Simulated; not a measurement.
# What NaTaS3 (model cell, started as cubic perovskite with Ta in the octahedra) distorts into, part 2 of 3

Wanted: the energy along a soft mode of NaTaS3 (model cell, started as cubic perovskite with Ta in the octahedra) and the structure at the end.

DFT PBE, scalar-relativistic, plane waves, PAW; PAW set soft_1.

So far, highest frequency on the path or at a solved wavevector (cm⁻¹): step 2 (response at finite wavevector) 493. Also lowest frequency on the path (cm⁻¹): step 2 -143.

The structure was built from a prototype and need not be the compound's stable phase.

### 4. The mode frozen in, largest atomic shift 0.6 Å

The atoms are moved along the unstable eigenvector, the largest shift by 0.6 Å, with the cell fixed.

input.yaml

```yaml
crystal:
  lattice:
    - [4.8341712185, 4.8341712185, 0.0]
    - [4.8341712185, 0.0, 4.8341712185]
    - [4.8341712185, 0.0, -4.8341712185]
  atoms:
    - { symbol: Na, position: [0.0, 0.0, 0.0] }
    - { symbol: Na, position: [0.0, 0.5, 0.5] }
    - { symbol: Ta, position: [0.5, 0.25, 0.75] }
    - { symbol: Ta, position: [0.5, 0.75, 0.25] }
    - { symbol: S, position: [0.4122364415, 0.0877635585, 0.0877635585] }
    - { symbol: S, position: [0.5877635585, 0.4122364415, 0.4122364415] }
    - { symbol: S, position: [0.0, 0.5438817793, -0.0438817793] }
    - { symbol: S, position: [0.0, -0.0438817793, 0.5438817793] }
    - { symbol: S, position: [0.5, -0.0438817793, 0.5438817793] }
    - { symbol: S, position: [0.5, 0.5438817793, -0.0438817793] }
kpoints:
  mp_grid: { grid: [8, 8, 8] }
hamiltonian:
  xc: pbe
  pseudopotentials: { kind: paw, paw: { folder: soft_1 } }
scf:
  occupations: { method: methfessel_paxton, width: 0.2 }
output:
  forces: true
  stress: true
  eigenvalues: true
```

Started as:

```sh
$ dft run input.yaml --threads 4 --pin off --max-ram 16384MiB --backend cpu --events-out ev --progress --plain --runs-dir out
```

Numbers of over 12 decimals in the logs are rounded to 6 here.

Output:

```text
[...]
Crystal: 10 atoms, lattice volume = 225.942 Å³
Basis set: ecut = 420 eV, 4477 PW (Γ), exchange–correlation on 96×96×96 points (8 copies of the dense FFT grid, shifted against one another)
Bands: 50, of which v1, the nominal top of the filled ones, is band 40 counted from 1 (39 counted from 0)
Symmetry: 8 space group operations
[...]
k-points: 95 of 512
[...]
k-point 0: bands = [... 36 lower, 5.4875, 5.5289, 5.5388, 5.5408, 5.7972, 5.8110, 6.4300, 7.4019, ... 6 higher]
  k-point 1: bands = [... 36 lower, 5.2678, 5.2693, 5.6194, 5.7919, 6.0142, 6.1316, 6.4659, 7.5854, ... 6 higher]
  k-point 2: bands = [... 36 lower, 5.1686, 5.2873, 5.6211, 5.8090, 6.4078, 6.5350, 6.7410, 7.8665, ... 6 higher]
  k-point 94: bands = [... 36 lower, 4.5399, 4.5399, 5.1767, 5.1767, 7.1635, 7.1635, 7.6420, 7.6420, ... 6 higher]
[key lines of the parts left out:]
SCF converged after 9 iterations
Free energy (F): -28260.773022 eV
Fermi energy:    5.960368 eV
P = ⅓ Tr σ = -3.5312 GPa (-35.312 kbar)
```

It took 17 s on 4 threads of Arm Neoverse V1, shared host; peak memory 1.1 GiB.

Numbers from this step:

```
pressure                         : -3.531 GPa
gap on the k-mesh                : 0 eV
energy from the undistorted cell : -52.3 meV/atom
```

The energy, extrapolated to zero smearing, is -52.30 meV/atom against the undistorted cell.

The run ends at a pressure of -3.53 GPa, with forces up to 0.15 eV/Å.

### 5. Energy along the mode, all amplitudes (two of the runs are shown above)

An imaginary frequency means negative curvature, so the energy should fall and then rise again as anharmonic terms take over.

Numbers from this step:

```
depth at the lowest point sampled  : 52.3 meV/atom
largest atomic shift at that point : 0.6 Å
```

The energy from the parent by largest atomic shift:

```
largest atomic shift (Å)  energy from the parent (meV/atom)
                   0.000                                  0
                   0.040                             -0.392
                   0.080                              -1.57
                   0.140                              -4.78
                   0.220                              -11.7
                   0.320                              -23.6
                   0.450                              -40.5
                   0.600                              -52.3
```

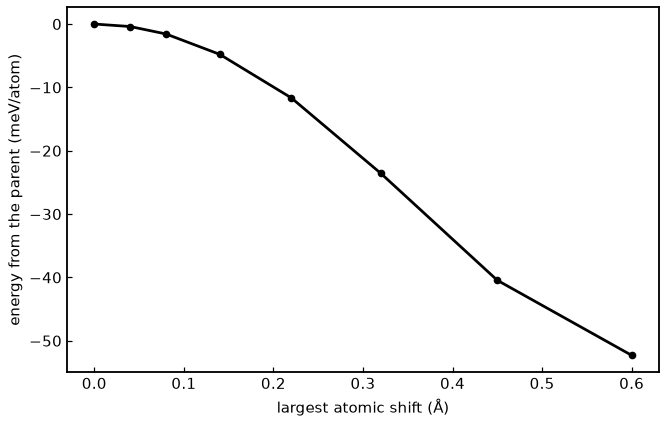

Energy from the parent against largest atomic shift.

Displacement at unit largest shift by atom:

```
atom   x (Å)   y (Å)   z (Å)   size
 Na1   0.000   0.000   0.000  0.000
 Na2   0.000   0.000   0.000  0.000
 Ta3   0.000   0.000   0.000  0.000
 Ta4   0.000   0.000   0.000  0.000
  S5   0.707  -0.707   0.000  1.000
  S6  -0.707   0.707   0.000  1.000
  S7   0.000   0.000   0.707  0.707
  S8   0.000   0.000  -0.707  0.707
  S9   0.000   0.000  -0.707  0.707
 S10   0.000   0.000   0.707  0.707
```

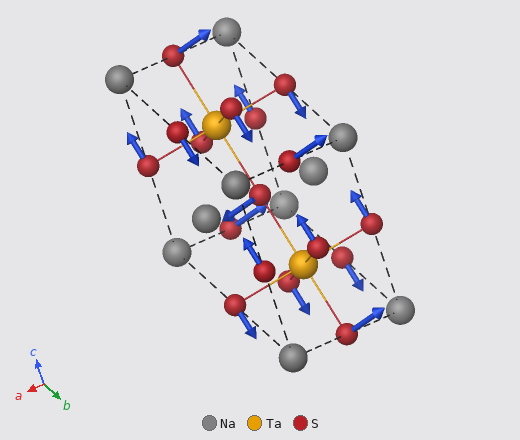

Displacement at unit largest shift as arrows, the longest 1.000 Å. Some periodic images of atoms are drawn too.

The lowest of the steps tried is the last one, at 0.6 Å, 52.3 meV/atom below the parent; the bottom of the well need not coincide with a step.

### 6. Relaxing from the distorted cell

Starting from the lowest point found, all atoms and the cell are let go, so that strain and other modes of the same symmetry can join in.

Changes to input.yaml since step 4:

```diff
@@ -27 +27,6 @@
   eigenvalues: true
+relax:
+  adjacent_minimum: "off"
+  f_tol: 0.002
+  max_steps: 120
+  cell: { stress_tol: 0.03 }
```

Output:

```text
[...]
Crystal: 10 atoms, lattice volume = 225.942 Å³
Basis set: ecut = 420 eV, 4477 PW (Γ), exchange–correlation on 96×96×96 points (8 copies of the dense FFT grid, shifted against one another)
Bands: 50, of which v1, the nominal top of the filled ones, is band 40 counted from 1 (39 counted from 0)
Symmetry: 8 space group operations
[...]
k-points: 95 of 512
[...]
SCF iter   1: F=—  HF=-28261.604866 eV  |F-HF|=—  |Δ(HF+E_count)|=         —  Δρ=3.90e-2  dr2=2.67e0  ethr=3.10e-3  ⟨swp⟩=7.5  Hψ=19613  notcnv=0
[...]
SCF iter   9: F=-28260.773022 eV  HF=-28260.773022 eV  |F-HF|=2.32e-8  |Δ(HF+E_count)|=   2.37e-7  S|Δr|=    0.00e0  Δρ=3.80e-6  dr2=5.93e-8  ethr=1.25e-10  ⟨swp⟩=12.7  Hψ=25565  notcnv=0
SCF 1 converged in 9 iterations: F = -28260.773022 eV  dr2 = 5.93e-8
[...]
relax step   1: F+E_penalty+E_count = -28260.77302187 eV  Δ(F+E_penalty+E_count) = +0.000e0 eV  max|allowed force component| = 1.383e-1 eV/Å  Δτ_max = 0.0000 Å  P = -3.531 GPa  Ω = 225.942 Å³  (9 SCF iters, dr2 threshold 1.00e-7 eV, accepted)
Crystal: 10 atoms, lattice volume = 211.998 Å³
Basis set: ecut = 420 eV, 4167 PW (Γ), exchange–correlation on 96×96×96 points (8 copies of the dense FFT grid, shifted against one another)
[...]
SCF iter   8: F=-28260.953110 eV  HF=-28260.953110 eV  |F-HF|=2.59e-8  |Δ(HF+E_count)|=   3.52e-7  S|Δr|=    0.00e0  Δρ=7.41e-6  dr2=1.92e-7  ethr=1.25e-9  ⟨swp⟩=8.4  Hψ=20340  notcnv=0
SCF 2 converged in 8 iterations: F = -28260.953110 eV  dr2 = 1.92e-7
relax step   2: F+E_penalty+E_count = -28260.95311049 eV  Δ(F+E_penalty+E_count) = -1.801e-1 eV  max|allowed force component| = 2.470e-1 eV/Å  Δτ_max = 0.0463 Å  P = +1.092 GPa  Ω = 211.998 Å³  energy of the carried Pulay correction = +1.357e-3 eV  (8 SCF iters, dr2 threshold 1.00e-6 eV, accepted)
Crystal: 10 atoms, lattice volume = 210.689 Å³
Basis set: ecut = 420 eV, 4107 PW (Γ), exchange–correlation on 96×96×96 points (8 copies of the dense FFT grid, shifted against one another)
[...]
SCF iter   8: F=-28261.038719 eV  HF=-28261.038718 eV  |F-HF|=1.20e-7  |Δ(HF+E_count)|=   7.26e-8  S|Δr|=    0.00e0  Δρ=9.10e-6  dr2=2.32e-7  ethr=1.25e-9  ⟨swp⟩=8.5  Hψ=20811  notcnv=0
SCF 3 converged in 8 iterations: F = -28261.038719 eV  dr2 = 2.32e-7
relax step   3: F+E_penalty+E_count = -28261.03871859 eV  Δ(F+E_penalty+E_count) = -8.561e-2 eV  max|allowed force component| = 9.404e-2 eV/Å  Δτ_max = 0.0961 Å  P = +0.404 GPa  Ω = 210.689 Å³  energy of the carried Pulay correction = +1.489e-3 eV  (8 SCF iters, dr2 threshold 1.00e-6 eV, accepted)
[...]
relax step   4: F+E_penalty+E_count = -28261.03207088 eV  Δ(F+E_penalty+E_count) = +6.648e-3 eV  max|allowed force component| = 1.489e-1 eV/Å  Δτ_max = 0.0913 Å  P = -0.162 GPa  Ω = 210.702 Å³  energy of the carried Pulay correction = +1.487e-3 eV  (7 SCF iters, dr2 threshold 1.00e-6 eV, rejected (line search))
[...]
relax step   5: F+E_penalty+E_count = -28261.04642038 eV  Δ(F+E_penalty+E_count) = -7.702e-3 eV  max|allowed force component| = 1.076e-2 eV/Å  Δτ_max = 0.0381 Å  P = -0.006 GPa  Ω = 210.949 Å³  energy of the carried Pulay correction = +1.462e-3 eV  (12 SCF iters, accepted)
[...]
relax step   6: F+E_penalty+E_count = -28261.04652625 eV  Δ(F+E_penalty+E_count) = -1.059e-4 eV  max|allowed force component| = 2.767e-3 eV/Å  Δτ_max = 0.0062 Å  P = +0.045 GPa  Ω = 210.906 Å³  energy of the carried Pulay correction = +1.467e-3 eV  (7 SCF iters, dr2 threshold 1.50e-8 eV, accepted)
[...]
relax step   7: F+E_penalty+E_count = -28261.04654931 eV  Δ(F+E_penalty+E_count) = -2.306e-5 eV  max|allowed force component| = 1.452e-3 eV/Å  Δτ_max = 0.0008 Å  P = -0.001 GPa  Ω = 210.984 Å³  energy of the carried Pulay correction = +1.459e-3 eV  (5 SCF iters, dr2 threshold 1.08e-8 eV, accepted)
Basis set: ecut = 420 eV, 4111 PW (Γ), exchange–correlation on 96×90×90 points (8 copies of the dense FFT grid, shifted against one another)
[...]
SCF iter   7: F=-28261.045196 eV  HF=-28261.045196 eV  |F-HF|=7.28e-12  |Δ(HF+E_count)|=  4.00e-11  S|Δr|=    0.00e0  Δρ=5.76e-8  dr2=1.14e-11  ethr=1.00e-12  ⟨swp⟩=6.6  Hψ=19626  notcnv=0
SCF 8 converged in 7 iterations: F = -28261.045196 eV  dr2 = 1.14e-11
relax step   8: F+E_penalty+E_count = -28261.04519571 eV  Δ(F+E_penalty+E_count) = +1.354e-3 eV  max|allowed force component| = 1.438e-3 eV/Å  Δτ_max = 0.0000 Å  P = -0.002 GPa  Ω = 210.984 Å³  stress off target by 7.76e-3 GPa  SCF on the basis re-selected at this cell (its energy is not comparable with the rows above)  (7 SCF iters)
basis re-selected at this cell: Δ(F+E_penalty+E_count) = +1.354e-3 eV, ΔP = -0.001 GPa vs the last step (what re-selecting the basis moved, of the pressure what is left beyond the Pulay correction that the steps carried, after the strain that the cell walked since its last selection, with what the two solves' SCF thresholds leave and, on support functions, any second-order correction that the steps lacked; it is no measure of the basis error at this ecutwfc). The dense FFT grid was sized anew with the basis: this SCF ran on 48×45×45 points, the steps before it on 48×48×48, so part of this shift can come from that change (see relax.cell in the input reference). [rest of the remark cut]
SCF converged after 7 iterations
[...]
Free energy (F): -28261.045196 eV
[...]
Internal energy: -28261.047890 eV  (E = F + TS)
E sigma→0 (E₀):  -28261.045869 eV
Entropy (-TS):   0.002695 eV (0.269 meV/atom)
Fermi energy:    6.649107 eV
[...]
--- Forces (eV/Å), atoms counted from 1 ---
  atom   1  Na     0.00018753    -0.00018753     0.00000000
  atom   2  Na    -0.00018753     0.00018753     0.00000000
  atom   3  Ta    -0.00000000     0.00000000     0.00000000
  atom   4  Ta    -0.00000000     0.00000000    -0.00000000
  atom   5  S     -0.00002184     0.00002184     0.00000000
  atom   6  S      0.00002184    -0.00002184     0.00000000
  atom   7  S      0.00000000    -0.00000000    -0.00143776
  atom   8  S      0.00000000     0.00000000     0.00143776
  atom   9  S     -0.00000000    -0.00000000     0.00143776
  atom  10  S      0.00000000     0.00000000    -0.00143776
  max |Σ_I F_I| component: 3.63e-18 eV/Å
--- Stress (GPa, compression-positive) ---
       -0.001772       0.005984      -0.000000
        0.005984      -0.001772       0.000000
       -0.000000       0.000000      -0.001973
  P = ⅓ Tr σ = -0.0018 GPa (-0.018 kbar)
--- Band table (eV; the first three rows and the last of 95) ---
  k-point 0: bands = [... 36 lower, 6.0440, 6.1048, 6.3509, 6.4196, 6.5379, 6.5912, 7.2944, 8.0147, ... 6 higher]
  k-point 1: bands = [... 36 lower, 5.8532, 6.0909, 6.2213, 6.4796, 6.7248, 6.9569, 7.3447, 8.2229, ... 6 higher]
  k-point 2: bands = [... 36 lower, 5.8238, 5.8589, 6.2675, 6.5079, 7.0879, 7.3693, 7.6008, 8.5747, ... 6 higher]
  k-point 94: bands = [... 36 lower, 5.2465, 5.2465, 5.8410, 5.8410, 7.9792, 7.9792, 8.2932, 8.2932, ... 6 higher]
--- Relaxed structure (7 steps of the walk, 6 accepted, 1 SCFs on fresh bases) ---
  F+E_penalty+E_count = -28261.04519571 eV   max|allowed force component| = 1.438e-3 eV/Å   (the final SCF, on the basis selected at the relaxed cell)
  cell:  # Å, volume = 210.9839 Å³
    - [4.807482, 4.807482, 0.0]
    - [4.759531, 0.047951, 4.657309]
    - [4.759531, 0.047951, -4.657309]
  atoms:
    - { symbol: Na, position: [0.022085, -0.022085, -0.022085] }
    - { symbol: Na, position: [-0.022085, 0.522085, 0.522085] }
    - { symbol: Ta, position: [0.5, 0.250000, 0.750000] }
    - { symbol: Ta, position: [0.5, 0.750000, 0.250000] }
    - { symbol: S, position: [0.391454, 0.108546, 0.108546] }
    - { symbol: S, position: [0.608546, 0.391454, 0.391454] }
    - { symbol: S, position: [8.673617379884035e-19, 0.559088, -0.059088] }
    - { symbol: S, position: [8.673617379884035e-19, -0.059088, 0.559088] }
    - { symbol: S, position: [0.5, -0.059088, 0.559088] }
    - { symbol: S, position: [0.5, 0.559088, -0.059088] }
```

Run time: 2.5 min. Hardware: 4 threads; peak memory 1.1 GiB; 9.9 min of CPU time.

Step by step:

```
step  energy less that of the first step (eV)  largest force component (eV/Å)  pressure (GPa)  volume (Å³)
   1                                   0.0000                          0.1383           -3.53       225.94
   2                                  -0.1801                          0.2470            1.09       212.00
   3                                  -0.2657                          0.0940            0.40       210.69
   4                                  -0.2590                          0.1489           -0.16       210.70
   5                                  -0.2734                          0.0108           -0.01       210.95
   6                                  -0.2735                          0.0028            0.05       210.91
   7                                  -0.2735                          0.0015            0.00       210.98
  8*                                  -0.2722                          0.0014            0.00       210.98
```

Relaxation steps marked * repeat the geometry before them on a plane-wave basis chosen anew for their cell, so energy and pressure can jump there. Relaxation step 4 was tried and not accepted.

Forces are held to the 8 operations that the run works with; a distortion that breaks them can't arise in this run.

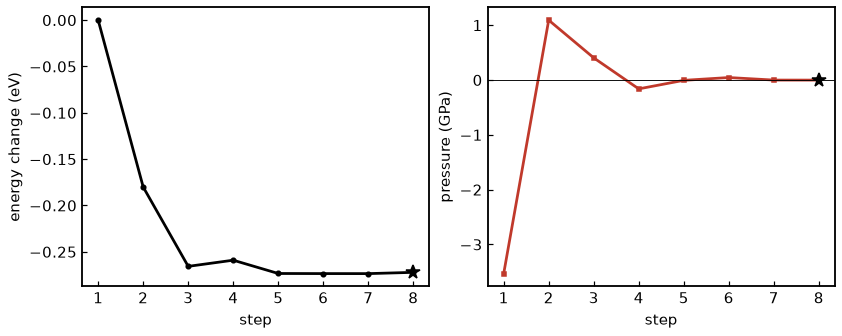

Energy and pressure along the relaxation. Stars mark steps on a basis chosen anew.

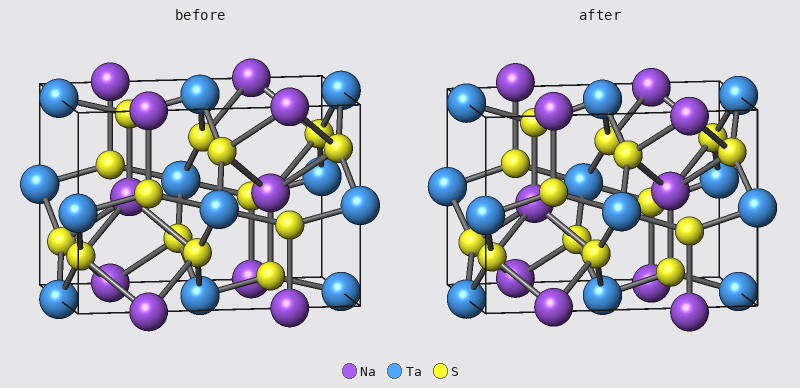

The structure before and after the relaxation, drawn at the same scale.

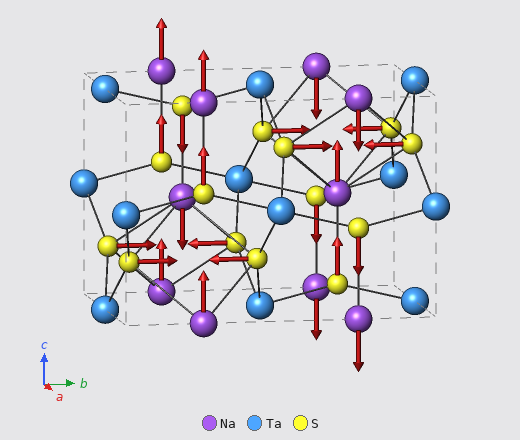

Displacements in the relaxation, exaggerated, measured against the changing cell; the longest in the cell stands for 0.15 Å. Some periodic images of atoms are drawn too.

```
conventional cell, symmetrised  before  after  change
                         a (Å)   6.837  6.799  -0.6 %
                         b (Å)   9.668  9.315  -3.7 %
                         c (Å)   6.837  6.663  -2.5 %
              volume (Å³/atom)   22.59  21.10  -6.6 %
```

The atoms that moved most (Å, as changes of fractional coordinates times the final cell):

```
atom      dx      dy      dz  length
 Na1  -0.104   0.104   0.000   0.147
 Na2   0.104  -0.104   0.000   0.147
  S9   0.000   0.000  -0.142   0.142
  S8   0.000   0.000  -0.142   0.142
 S10   0.000   0.000   0.142   0.142
  S7   0.000   0.000   0.142   0.142
  S5   0.098  -0.098   0.000   0.138
  S6  -0.098   0.098   0.000   0.138
```

The relaxed structure:

```cif
data_structure
_symmetry_space_group_name_H-M 'P 1'
_symmetry_Int_Tables_number 1
_cell_length_a 6.7988
_cell_length_b 6.6593
_cell_length_c 6.6593
_cell_angle_alpha 88.753
_cell_angle_beta 59.304
_cell_angle_gamma 59.304
_cell_volume 210.98
loop_
_atom_site_label
_atom_site_type_symbol
_atom_site_fract_x
_atom_site_fract_y
_atom_site_fract_z
_atom_site_occupancy
Na1 Na 0.02208 0.97792 0.97792 1
Na2 Na 0.97792 0.52208 0.52208 1
Ta3 Ta 0.50000 0.25000 0.75000 1
Ta4 Ta 0.50000 0.75000 0.25000 1
S5 S 0.39145 0.10855 0.10855 1
S6 S 0.60855 0.39145 0.39145 1
S7 S 0.00000 0.55909 0.94091 1
S8 S 0.00000 0.94091 0.55909 1
S9 S 0.50000 0.94091 0.55909 1
S10 S 0.50000 0.55909 0.94091 1
```

Numbers from this step:

```yaml
pressure: -0.001839 GPa
volume_per_atom: 21.10 Å³
```

The distorted start has space group Imma; the relaxation ends in Imma.

### 7. The new phase in its own primitive cell

The relaxed structure is symmetrised, reduced to its primitive cell and relaxed tightly, as its phonons need.

input.yaml, the sections that differ from step 6:

```yaml
crystal:
  lattice:
    - [-3.3994034637, 4.6573086703, 3.3315905181]
    - [3.3994034637, -4.6573086703, 3.3315905181]
    - [3.3994034637, 4.6573086703, -3.3315905181]
  atoms:
    - { symbol: Na, position: [0.7279153902, 0.9779153902, 0.75] }
    - { symbol: Na, position: [0.2720846098, 0.0220846098, 0.25] }
    - { symbol: Ta, position: [0.5, 0.5, 0.0] }
    - { symbol: Ta, position: [0.0, 0.5, 0.5] }
    - { symbol: S, position: [0.8585456326, 0.6085456326, 0.25] }
    - { symbol: S, position: [0.1414543674, 0.3914543674, 0.75] }
    - { symbol: S, position: [0.6909115352, 0.0, 0.1909115352] }
    - { symbol: S, position: [0.3090884648, 0.0, 0.8090884648] }
    - { symbol: S, position: [0.3090884648, 0.5, 0.3090884648] }
    - { symbol: S, position: [0.6909115352, 0.5, 0.6909115352] }
relax:
  adjacent_minimum: "off"
  f_tol: 0.001
  max_steps: 60
  cell: { stress_tol: 0.01 }
# kpoints, hamiltonian, scf, output: as in step 6
```

Output:

```text
[...]
Crystal: 10 atoms, lattice volume = 210.984 Å³
Basis set: ecut = 420 eV, 4111 PW (Γ), exchange–correlation on 90×90×90 points (8 copies of the dense FFT grid, shifted against one another)
Bands: 50, of which v1, the nominal top of the filled ones, is band 40 counted from 1 (39 counted from 0)
Symmetry: 8 space group operations
[...]
k-points: 95 of 512
[...]
- { symbol: Ta, position: [0.500000, 0.500000, 0] }
    - { symbol: Ta, position: [0, 0.500000, 0.500000] }
    - { symbol: S, position: [0.858555, 0.608555, 0.250000] }
    - { symbol: S, position: [0.141445, 0.391445, 0.750000] }
    - { symbol: S, position: [0.690968, -2.7755575615628914e-17, 0.190968] }
    - { symbol: S, position: [0.309032, 2.7755575615628914e-17, 0.809032] }
    - { symbol: S, position: [0.309032, 0.500000, 0.309032] }
    - { symbol: S, position: [0.690968, 0.5, 0.690968] }
[key lines of the parts left out:]
SCF converged after 7 iterations
Free energy (F): -28261.045197 eV
Fermi energy:    6.648819 eV
P = ⅓ Tr σ = 0.0019 GPa (0.019 kbar)
```

Run time: 52 s. Hardware: 4 threads; peak memory 1.1 GiB.

Little changed from the start: no atom moved by 0.005 Å and no cell edge by 0.1 %.

This step gave:

* pressure: 0.001885 GPa

The largest force component left is 0.78 meV/Å and the pressure is 0.002 GPa, within the tolerances set. The cell now holds 21.10 Å³/atom.

(Part 2 of 3 ends here.)

[Logs are printed without paths, hosts, clocks, repeated set-up lines and the standing remarks that a program may print on its own settings, such as how far it seeks lower states.]

[Hosts, paths, dates, database ids (printed as entryN), source tags and the programs' standing remarks are cut or masked in the printed files.]
